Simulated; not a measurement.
# 1T-SnS2 monolayer in a perpendicular field

Wanted: the out-of-plane response of the 1T-SnS2 monolayer. A positive field points along +c.

Main program and level: unnamed code; plane-wave DFT, PBE-D3(BJ), built-in PAW.

## 1. Set-up

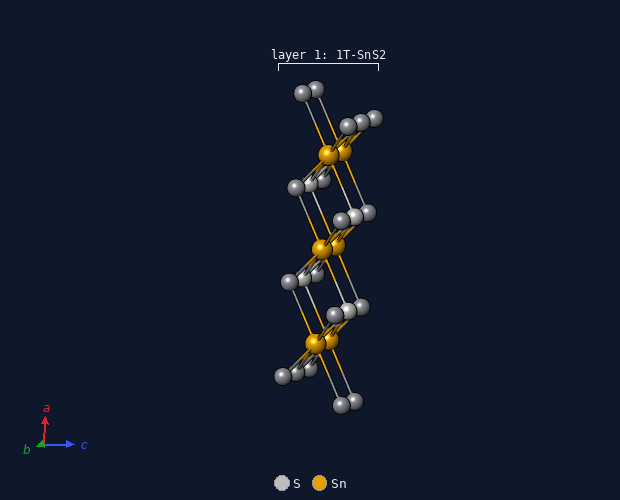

The starting structure, seen from the side, with the c axis across the page (sulfur light grey, tin orange). 2×1×1 cells are drawn. Some periodic images of atoms are drawn too.

The cell holds 3 atoms: 2 S and 1 Sn. Its edges and angles: a = 3.700 Å, b = 3.700 Å, c = 34.615 Å, α = 90.0°, β = 90.0°, γ = 120.0°. Vacuum lies along c.

## 2. Relaxation

The starting cell is a guess, so the in-plane lattice and the atoms are relaxed first, with the slab cut off from its images along the normal.

input.yaml

```yaml
crystal:
  lattice:
    - [3.7, 0.0, 0.0]
    - [-1.85, 3.204293994, 0.0]
    - [0.0, 0.0, 34.6151668408]
  atoms:
    - { symbol: S, position: [0.6666666667, 0.3333333333, 0.4737807585] }
    - { symbol: Sn, position: [0.0, 0.0, 0.5] }
    - { symbol: S, position: [0.3333333333, 0.6666666667, 0.5262192415] }
  periodic: [true, true, false]
kpoints:
  mp_grid: { grid: [12, 12, 1] }
hamiltonian:
  xc: pbe
  dispersion: d3bj
scf:
  occupations: { method: fermi_dirac, width: 0.05 }
  convergence: { dr2_threshold: 1.0e-09 }
relax:
  f_tol: 0.004
  max_steps: 90
  cell: {}
output:
  write_potential: true
  write_density: true
  volumetric_format: npy
```

The run is started by

```bash
> dft run input.yaml --threads 2 --pin off --max-ram 3072MiB --backend cpu --events-out ev --progress --plain --runs-dir out
```

Numbers of over 12 decimals in the logs are rounded to 6 here.

Output:

```text
Warning: relax.cell: scf.convergence.dr2_threshold = 1e-9 eV is looser than the 2.1490253459e-10 eV advised for a relaxation that steers and ends on the stress (1e-10 eV for each atom of the cell: 3, times the square of relax.cell.stress_2d_tol = 0.05 N/m over 11.8 Å (the atoms' height at the walk's start and 5 Å past either face), 4.232e-2 GPa, over a crystal's default 0.05). What an SCF threshold leaves in a stress goes as its square root, and in the free energy as the threshold itself, and one threshold admits the most on a small cell: [figures from the program's tests cut] Set scf.convergence.dr2_threshold to 2.1490253459e-10 eV or tighter. [rest of the remark cut]
Engine: dft, x86_64-unknown-linux-gnu
Pseudopotentials: kind: paw
Pseudopotential: S, paw, valence charge 6, recommended cutoff 420 eV (normal), S.paw
Pseudopotential: Sn, paw, valence charge 14, recommended cutoff 420 eV (normal), Sn.paw
Functional definition: PBE
  parameter kappa = 0.804
  parameter beta = 0.066725
  exchange = pbe_x(kappa = kappa, mu = beta*pi^2/3)
  correlation = pbe_c(beta = beta)
Crystal: 3 atoms, lattice volume = 410.394 Å³
Basis set: ecut = 420 eV, 8011 PW (Γ), exchange–correlation on 50×50×480 points (8 copies of the dense FFT grid, shifted against one another)
Bands: 17, of which v1, the nominal top of the filled ones, is band 13 counted from 1 (12 counted from 0)
Symmetry: 12 space group operations
Space group: P-3m1 (ITA 164), of the structure as read, at distance tolerance 7.4e-5 Å
k-points: 19 of 144
Non-local potential: S, projectors of the file, l = 0: 2, l = 1: 2, l = 2: 2
Non-local potential: Sn, projectors of the file, l = 0: 2, l = 1: 2, l = 2: 2, l = 3: 2
PAW form: soft (Blöchl's): semilocal exchange-correlation on the pseudo side does not see the compensation charge
PAW one-centre angular grid: S, 110 points (default); XC on 64 Gauss nodes
PAW one-centre angular grid: Sn, 590 points (default); XC on 64 Gauss nodes
Initial density: superposition of atomic densities (neutral atoms: chi_scale 0, normalization atom), corrected by the library's trained network
Initial wavefunctions: pseudopotential atomic-orbital guess
Functional: x = pbe(κ = 0.804, μ = 0.219515), c = pbe(β = 0.066725)
SCF iter   1: F=—  HF=-7826.616416 eV  |F-HF|=—  |Δ(HF+E_count)|=         —  Δρ=1.85e-3  dr2=1.98e-2  ethr=1.77e-3  ⟨swp⟩=16.5  Hψ=3668  notcnv=0
preconditioner: auto → Resta (q_TF=auto, 1.723 Å⁻¹)  ε∞=1.3  [insulator: Δε(μ)=1.723 eV  Ē_g=17.018 eV  σ=0.050 eV  W_gap=1.00  n_scr=18 (ndim 8)  ℏωp=9.3 eV  f_vac=0.825  D(μ)=0.00/eV (n_scr^D=0)  ε∞_Penn≈1.3  vacuum switching on, ρ_ref=2.1e-2 e/Å³]
SCF iter   2: F=—  HF=-7826.608894 eV  |F-HF|=—  |Δ(HF+E_count)|=   7.52e-3  Δρ=6.13e-4  dr2=1.10e-3  ethr=7.63e-5  ⟨swp⟩=4.0  Hψ=1016  notcnv=0
SCF iter   3: F=—  HF=-7826.608818 eV  |F-HF|=—  |Δ(HF+E_count)|=   7.59e-5  Δρ=2.66e-4  dr2=1.81e-4  ethr=4.25e-6  ⟨swp⟩=3.6  Hψ=750  notcnv=0
SCF iter   4: F=—  HF=-7826.609102 eV  |F-HF|=—  |Δ(HF+E_count)|=   2.84e-4  Δρ=3.49e-5  dr2=4.52e-6  ethr=6.96e-7  ⟨swp⟩=3.7  Hψ=690  notcnv=0
SCF iter   5: F=—  HF=-7826.609110 eV  |F-HF|=—  |Δ(HF+E_count)|=   7.95e-6  Δρ=8.23e-6  dr2=2.49e-7  ethr=1.74e-8  ⟨swp⟩=3.6  Hψ=793  notcnv=0
SCF iter   6: F=—  HF=-7826.609137 eV  |F-HF|=—  |Δ(HF+E_count)|=   2.69e-5  Δρ=2.36e-6  dr2=1.15e-8  ethr=9.58e-10  ⟨swp⟩=3.4  Hψ=639  notcnv=0
SCF iter   7: F=-7826.609137 eV  HF=-7826.609137 eV  |F-HF|=1.10e-10  |Δ(HF+E_count)|=   1.19e-8  Δρ=3.79e-7  dr2=7.15e-10  ethr=3.85e-12  ⟨swp⟩=14.5  Hψ=3058  notcnv=0
SCF 1 converged in 7 iterations: F = -7826.609137 eV  dr2 = 7.15e-10
  greatest PAW one-centre occupation: 0.994 electrons in one spin orbital (limit 2), on the Sn atom at site 1 (counted from 0), in its partial waves of l = 2
relax step   1: F+E_penalty+E_count = -7826.60913682 eV  Δ(F+E_penalty+E_count) = +0.000e0 eV  max|allowed force component| = 6.160e0 eV/Å  Δτ_max = 0.0000 Å  P = +24.793 N/m  Ω = 410.394 Å³  fix = [c, alpha, beta]  reactions: c +0.000 N/m  (7 SCF iters, accepted)
Crystal: 3 atoms, lattice volume = 419.090 Å³
Basis set: ecut = 420 eV, 8251 PW (Γ), exchange–correlation on 50×50×480 points (8 copies of the dense FFT grid, shifted against one another)
Initial density: handed on by an earlier stage of this run
Initial wavefunctions: those handed on with the density
iter 1 solved again at ethr=6.40e-4 eV; its pass at ethr=3.10e-3 eV (dr2=1.66e-1 eV) is discarded
SCF iter   1: F=—  HF=-7828.835392 eV  |F-HF|=—  |Δ(HF+E_count)|=         —  Δρ=4.94e-3  dr2=1.64e-1  ethr=6.40e-4  ⟨swp⟩=1.9  Hψ=3187  notcnv=0
preconditioner: auto → Resta (q_TF=auto, 1.717 Å⁻¹)  ε∞=1.3  [insulator: Δε(μ)=1.914 eV  Ē_g=16.539 eV  σ=0.050 eV  W_gap=1.00  n_scr=18 (ndim 8)  ℏωp=9.2 eV  f_vac=0.819  D(μ)=0.00/eV (n_scr^D=0)  ε∞_Penn≈1.3  vacuum switching on, ρ_ref=2.0e-2 e/Å³]
SCF iter   2: F=—  HF=-7828.795932 eV  |F-HF|=—  |Δ(HF+E_count)|=   3.95e-2  Δρ=2.16e-3  dr2=1.24e-2  ethr=6.32e-4  ⟨swp⟩=4.1  Hψ=682  notcnv=0
SCF iter   3: F=—  HF=-7828.794457 eV  |F-HF|=—  |Δ(HF+E_count)|=   1.47e-3  Δρ=1.17e-3  dr2=2.30e-3  ethr=4.76e-5  ⟨swp⟩=2.7  Hψ=616  notcnv=0
SCF iter   4: F=—  HF=-7828.794583 eV  |F-HF|=—  |Δ(HF+E_count)|=   1.26e-4  Δρ=2.41e-4  dr2=1.58e-4  ethr=8.86e-6  ⟨swp⟩=2.2  Hψ=488  notcnv=0
SCF iter   5: F=—  HF=-7828.794573 eV  |F-HF|=—  |Δ(HF+E_count)|=   1.01e-5  Δρ=5.16e-5  dr2=9.86e-6  ethr=6.09e-7  ⟨swp⟩=3.4  Hψ=652  notcnv=0
SCF iter   6: F=—  HF=-7828.794524 eV  |F-HF|=—  |Δ(HF+E_count)|=   4.95e-5  Δρ=2.59e-5  dr2=3.57e-6  ethr=3.79e-8  ⟨swp⟩=3.2  Hψ=705  notcnv=0
SCF iter   7: F=—  HF=-7828.794522 eV  |F-HF|=—  |Δ(HF+E_count)|=   1.55e-6  Δρ=7.17e-6  dr2=2.43e-7  ethr=1.37e-8  ⟨swp⟩=2.8  Hψ=727  notcnv=0
SCF iter   8: F=—  HF=-7828.794547 eV  |F-HF|=—  |Δ(HF+E_count)|=   2.49e-5  Δρ=1.39e-6  dr2=7.00e-9  ethr=9.35e-10  ⟨swp⟩=3.2  Hψ=721  notcnv=0
SCF iter   9: F=-7828.794547 eV  HF=-7828.794547 eV  |F-HF|=8.73e-11  |Δ(HF+E_count)|=   3.96e-9  Δρ=1.50e-7  dr2=1.48e-10  ethr=3.85e-12  ⟨swp⟩=13.8  Hψ=3019  notcnv=0
SCF 2 converged in 9 iterations: F = -7828.794547 eV  dr2 = 1.48e-10
relax step   2: F+E_penalty+E_count = -7828.79454685 eV  Δ(F+E_penalty+E_count) = -2.185e0 eV  max|allowed force component| = 3.769e0 eV/Å  Δτ_max = 0.1936 Å  P = +10.169 N/m  Ω = 419.090 Å³  energy of the carried Pulay correction = -8.673e-4 eV  fix = [c, alpha, beta]  reactions: c +0.000 N/m  (9 SCF iters, accepted)
Crystal: 3 atoms, lattice volume = 418.505 Å³
Basis set: ecut = 420 eV, 8215 PW (Γ), exchange–correlation on 50×50×480 points (8 copies of the dense FFT grid, shifted against one another)
iter 1 solved again at ethr=4.12e-4 eV; its pass at ethr=3.10e-3 eV (dr2=1.07e-1 eV) is discarded
SCF iter   1: F=—  HF=-7829.887755 eV  |F-HF|=—  |Δ(HF+E_count)|=         —  Δρ=4.43e-3  dr2=1.00e-1  ethr=4.12e-4  ⟨swp⟩=2.1  Hψ=3285  notcnv=0
preconditioner: auto → Resta (q_TF=auto, 1.717 Å⁻¹)  ε∞=1.3  [insulator: Δε(μ)=1.810 eV  Ē_g=16.260 eV  σ=0.050 eV  W_gap=1.00  n_scr=18 (ndim 8)  ℏωp=9.3 eV  f_vac=0.809  D(μ)=0.00/eV (n_scr^D=0)  ε∞_Penn≈1.3  vacuum switching on, ρ_ref=1.9e-2 e/Å³]
SCF iter   2: F=—  HF=-7829.865278 eV  |F-HF|=—  |Δ(HF+E_count)|=   2.25e-2  Δρ=2.05e-3  dr2=1.27e-2  ethr=3.85e-4  ⟨swp⟩=3.4  Hψ=642  notcnv=0
SCF iter   3: F=—  HF=-7829.863975 eV  |F-HF|=—  |Δ(HF+E_count)|=   1.30e-3  Δρ=1.00e-3  dr2=2.47e-3  ethr=4.89e-5  ⟨swp⟩=2.3  Hψ=590  notcnv=0
SCF iter   4: F=—  HF=-7829.863892 eV  |F-HF|=—  |Δ(HF+E_count)|=   8.35e-5  Δρ=1.53e-4  dr2=6.69e-5  ethr=9.52e-6  ⟨swp⟩=2.8  Hψ=584  notcnv=0
SCF iter   5: F=—  HF=-7829.863984 eV  |F-HF|=—  |Δ(HF+E_count)|=   9.25e-5  Δρ=3.57e-5  dr2=3.59e-6  ethr=2.57e-7  ⟨swp⟩=3.1  Hψ=667  notcnv=0
SCF iter   6: F=—  HF=-7829.863986 eV  |F-HF|=—  |Δ(HF+E_count)|=   1.99e-6  Δρ=6.53e-6  dr2=1.40e-7  ethr=1.38e-8  ⟨swp⟩=3.4  Hψ=701  notcnv=0
SCF iter   7: F=—  HF=-7829.864010 eV  |F-HF|=—  |Δ(HF+E_count)|=   2.41e-5  Δρ=1.60e-6  dr2=4.92e-9  ethr=5.37e-10  ⟨swp⟩=3.1  Hψ=686  notcnv=0
SCF iter   8: F=-7829.864010 eV  HF=-7829.864010 eV  |F-HF|=2.24e-10  |Δ(HF+E_count)|=   5.48e-9  Δρ=1.46e-7  dr2=8.28e-11  ethr=3.85e-12  ⟨swp⟩=12.8  Hψ=2736  notcnv=0
SCF 3 converged in 8 iterations: F = -7829.864010 eV  dr2 = 8.28e-11
  greatest PAW one-centre occupation: 0.993 electrons in one spin orbital (limit 2), on the Sn atom at site 1 (counted from 0), in its partial waves of l = 2
relax step   3: F+E_penalty+E_count = -7829.86401049 eV  Δ(F+E_penalty+E_count) = -1.069e0 eV  max|allowed force component| = 1.728e0 eV/Å  Δτ_max = 0.1946 Å  P = +2.339 N/m  Ω = 418.505 Å³  energy of the carried Pulay correction = -8.096e-4 eV  fix = [c, alpha, beta]  reactions: c +0.000 N/m  (8 SCF iters, accepted)
[...]
relax step   4: F+E_penalty+E_count = -7830.16216648 eV  Δ(F+E_penalty+E_count) = -2.982e-1 eV  max|allowed force component| = 1.748e-1 eV/Å  Δτ_max = 0.1984 Å  P = -0.725 N/m  Ω = 406.721 Å³  energy of the carried Pulay correction = +3.718e-4 eV  fix = [c, alpha, beta]  reactions: c -0.000 N/m  (9 SCF iters, accepted)
[...]
relax step   5: F+E_penalty+E_count = -7830.16601894 eV  Δ(F+E_penalty+E_count) = -3.852e-3 eV  max|allowed force component| = 2.515e-2 eV/Å  Δτ_max = 0.0123 Å  P = -0.332 N/m  Ω = 405.409 Å³  energy of the carried Pulay correction = +5.054e-4 eV  fix = [c, alpha, beta]  reactions: c -0.000 N/m  (7 SCF iters, accepted)
[...]
relax step   6: F+E_penalty+E_count = -7830.16690456 eV  Δ(F+E_penalty+E_count) = -8.856e-4 eV  max|allowed force component| = 8.077e-3 eV/Å  Δτ_max = 0.0001 Å  P = -0.062 N/m  Ω = 403.483 Å³  energy of the carried Pulay correction = +7.024e-4 eV  fix = [c, alpha, beta]  reactions: c -0.000 N/m  (6 SCF iters, accepted)
[...]
relax step   7: F+E_penalty+E_count = -7830.16702548 eV  Δ(F+E_penalty+E_count) = -1.209e-4 eV  max|allowed force component| = 1.356e-3 eV/Å  Δτ_max = 0.0019 Å  P = -0.005 N/m  Ω = 402.821 Å³  energy of the carried Pulay correction = +7.703e-4 eV  fix = [c, alpha, beta]  reactions: c -0.000 N/m  (6 SCF iters, accepted)
Initial wavefunctions: pseudopotential atomic-orbital guess (no wavefunctions were taken with the density)
iter 1 solved again at ethr=1.38e-6 eV; its pass at ethr=3.10e-3 eV (dr2=3.59e-4 eV) is discarded
SCF iter   1: F=—  HF=-7830.166695 eV  |F-HF|=—  |Δ(HF+E_count)|=         —  Δρ=7.20e-6  dr2=2.84e-8  ethr=1.38e-6  ⟨swp⟩=4.7  Hψ=4560  notcnv=0
eigensolver tolerance schedule: the retry pair's looser diagonalisation over-reported the residual by 12655.79 of it (diagonalisation noise at an unbounded share of the residual, at the tolerance the schedule requests for it); recorded, not acted on — ethr = c·dr2/N_el stays at c = 1.0e-1
preconditioner: auto → Resta (q_TF=auto, 1.728 Å⁻¹)  ε∞=1.3  [insulator: Δε(μ)=1.576 eV  Ē_g=15.962 eV  σ=0.050 eV  W_gap=1.00  n_scr=18 (ndim 8)  ℏωp=9.4 eV  f_vac=0.800  D(μ)=0.00/eV (n_scr^D=0)  ε∞_Penn≈1.3  vacuum switching on, ρ_ref=1.8e-2 e/Å³]
SCF iter   2: F=—  HF=-7830.166710 eV  |F-HF|=—  |Δ(HF+E_count)|=   1.46e-5  Δρ=3.79e-6  dr2=8.81e-9  ethr=1.09e-10  ⟨swp⟩=5.4  Hψ=1221  notcnv=0
SCF iter   3: F=—  HF=-7830.166710 eV  |F-HF|=—  |Δ(HF+E_count)|=   2.76e-8  Δρ=1.33e-6  dr2=6.32e-9  ethr=3.39e-11  ⟨swp⟩=2.6  Hψ=598  notcnv=0
SCF iter   4: F=-7830.166710 eV  HF=-7830.166710 eV  |F-HF|=2.91e-11  |Δ(HF+E_count)|=   2.36e-9  Δρ=4.31e-7  dr2=4.29e-10  ethr=3.85e-12  ⟨swp⟩=13.6  Hψ=3344  notcnv=0
SCF 8 converged in 4 iterations: F = -7830.166710 eV  dr2 = 4.29e-10
relax step   8: F+E_penalty+E_count = -7830.16670956 eV  Δ(F+E_penalty+E_count) = +3.159e-4 eV  max|allowed force component| = 1.144e-3 eV/Å  Δτ_max = 0.0000 Å  P = -0.038 N/m  Ω = 402.821 Å³  fix = [c, alpha, beta]  reactions: c -0.000 N/m  stress off target by 3.80e-2 N/m on what of the cell is left free  SCF on the basis re-selected at this cell (its energy is not comparable with the rows above)  (4 SCF iters)
basis re-selected at this cell: Δ(F+E_penalty+E_count) = +3.159e-4 eV, ΔP = -0.033 N/m vs the last step (what re-selecting the basis moved, of the pressure what is left beyond the Pulay correction that the steps carried, after the strain that the cell walked since its last selection, with what the two solves' SCF thresholds leave and, on support functions, any second-order correction that the steps lacked; it is no m [...]
SCF converged after 4 iterations
Free energy (F): -7830.166710 eV
Harris-Foulkes:  -7830.166710 eV  (|F-HF|=2.91e-11)
Internal energy: -7830.166710 eV  (E = F + TS)
E sigma→0 (E₀):  -7830.166710 eV
Entropy (-TS):   -0.000000 eV (-0.000 meV/atom)
Fermi energy:    -5.950949 eV
--- Per-component energies (eV) ---
  E_band       = -458.834820
  E_kinetic    = 399.920416
  E_local      = -39753.375021  (includes V_loc(G=0)·N_el)
  E_nonlocal   = 26.941829
  E_hartree    = 19755.468518
  E_xc         = -574.351740
  E_vxc        = -268.248072  (∫ρ·V_xc dr)
  E_paw        = -5343.277481  (= ΣΔE_a)
  E_vpaw       = -375.012263  (= ΣTr[D̂ρ^β])
  E_aug_tail   = 0.000003  (compensation charges beyond the density's cutoff)
  E_ewald      = 17659.202030
  E_disp       = -0.695263  (pairwise vdW)
  E_smearing   = -0.000000  (= −TS)
  E_closure    = 0.000000  (closes the sum)
  Σ components = -7830.166710   (vs F -7830.166710, Δ=0.00e0)
--- Forces (eV/Å), atoms counted from 1 ---
  atom   1  S     -0.00000000     0.00000000     0.00114394
  atom   2  Sn     0.00000000    -0.00000000     0.00000000
  atom   3  S     -0.00000000    -0.00000000    -0.00114394
  max |Σ_I F_I| component: 3.70e-17 eV/Å
--- 2D stress c σ (N/m, compression-positive) ---
       -0.038048      -0.000000      -0.000000
       -0.000000      -0.038048      -0.000000
       -0.000000      -0.000000      -0.000000
  P = ½ c Tr σ = -0.0380 N/m
--- Band table (eV; the first three rows and the last of 19) ---
  k-point 0: bands = [... 9 lower, -7.2350, -7.2350, -6.8581, -6.8581, -4.3387, -2.9092, -1.3063, -1.3063]
  k-point 1: bands = [... 9 lower, -7.5832, -7.4614, -7.1537, -6.7894, -4.0411, -2.5095, -1.4563, -1.1356]
  k-point 2: bands = [... 9 lower, -7.8805, -7.8345, -7.4956, -6.7720, -3.8193, -2.0736, -1.1095, -0.7321]
  k-point 18: bands = [... 9 lower, -10.2980, -9.8903, -7.4165, -7.4165, -4.1081, -0.6434, -0.6434, 0.7752]
  the weakly bound empty levels are not read free of the cell's end (no_gap_told)
--- Relaxed structure (7 steps of the walk, 7 accepted, 1 SCFs on fresh bases) ---
  F+E_penalty+E_count = -7830.16670956 eV   max|allowed force component| = 1.144e-3 eV/Å   (the final SCF, on the basis selected at the relaxed cell)
  cell:  # Å, volume = 402.8211 Å³
    - [3.665706, 0.0, 0]
    - [-1.832853, 3.174594, 0]
    - [0, 0, 34.6151668408]
  atoms:
    - { symbol: S, position: [0.666667, 0.333333, 0.457135] }
    - { symbol: Sn, position: [0, 0, 0.500000] }
    - { symbol: S, position: [0.333333, 0.666667, 0.542865] }
```

It took 11 s on 2 threads of AMD EPYC 9R45, shared host; peak memory 0.68 GiB.

Step by step:

| step | energy less that of the first step (eV) | largest force component (eV/Å) | volume (Å³) |
| --- | --- | --- | --- |
| 1 | 0.0000 | 6.1597 | 410.39 |
| 2 | -2.1854 | 3.7687 | 419.09 |
| 3 | -3.2549 | 1.7285 | 418.51 |
| 4 | -3.5530 | 0.1748 | 406.72 |
| 5 | -3.5569 | 0.0251 | 405.41 |
| 6 | -3.5578 | 0.0081 | 403.48 |
| 7 | -3.5579 | 0.0014 | 402.82 |
| 8* | -3.5576 | 0.0011 | 402.82 |

Relaxation steps marked * repeat the geometry before them on a plane-wave basis chosen anew for their cell, so energy and pressure can jump there.

Forces are held to the 12 operations that the run works with; a distortion that breaks them can't arise in this run.

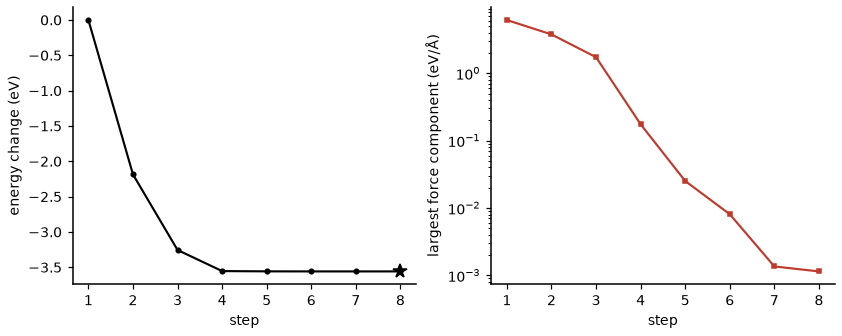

Energy and largest force along the relaxation. Stars mark steps on a basis chosen anew.

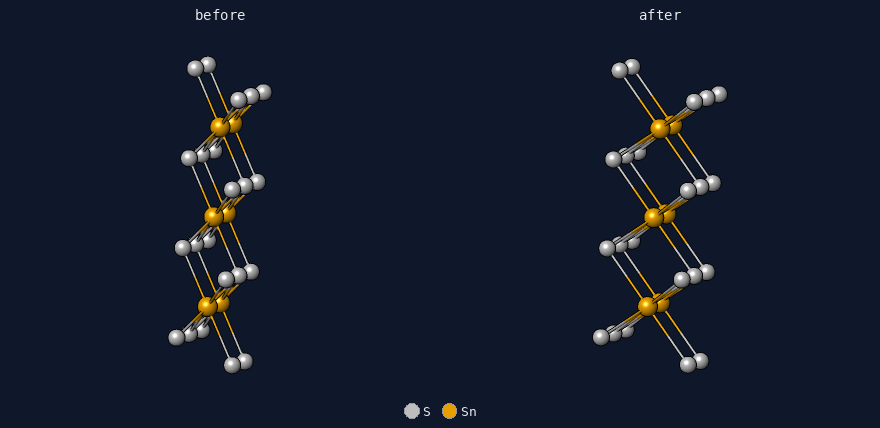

The structure before and after the relaxation, drawn at the same scale.

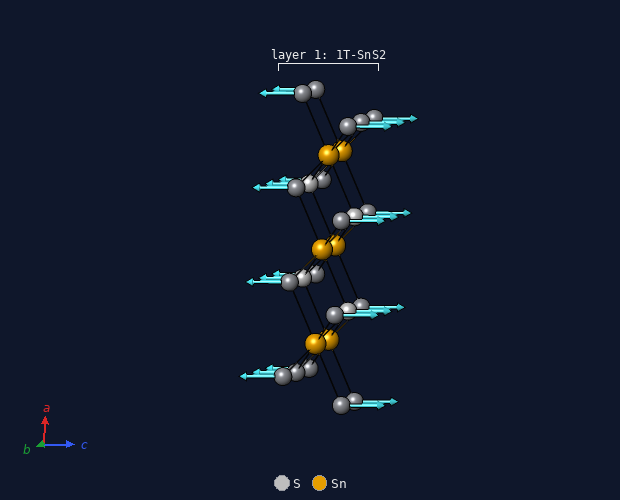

Displacements in the relaxation, exaggerated, measured against the changing cell; the longest in the cell stands for 0.58 Å. 2×1×1 cells are drawn. Some periodic images of atoms are drawn too.

| cell as run | before | after | change |
| --- | --- | --- | --- |
| a (Å) | 3.700 | 3.666 | -0.9 % |
| b (Å) | 3.700 | 3.666 | -0.9 % |

The atoms that moved most (Å, along periodic axes as changes of fractional coordinates times the final cell, across vacuum about the mean position):

| atom | dx | dy | dz | length |
| --- | --- | --- | --- | --- |
| S1 | 0.000 | 0.000 | -0.576 | 0.576 |
| S3 | 0.000 | 0.000 | 0.576 | 0.576 |

The relaxed structure:

```xyz
3
Lattice="3.6657 0.0000 0.0000 -1.8329 3.1746 0.0000 0.0000 0.0000 34.6152" Properties=species:S:1:pos:R:3
S     1.8329    1.0582   15.8238
Sn    0.0000    0.0000   17.3076
S     0.0000    2.1164   18.7914
```

The lattice constant a goes from 3.700 to 3.666 Å.

(Part 1 of 2 ends here.)

[Logs are printed without paths, hosts, clocks, repeated set-up lines and the standing remarks that a program may print on its own settings, such as how far it seeks lower states.]

[Hosts, paths, dates, database ids (printed as entryN), source tags and the programs' standing remarks are cut or masked in the printed files.]

[Maps of the electrostatic potential energy from the program leave out the sawtooth potential of an applied field or a dipole correction, so their vacuum need not be flat; planar profiles and work functions include it.]
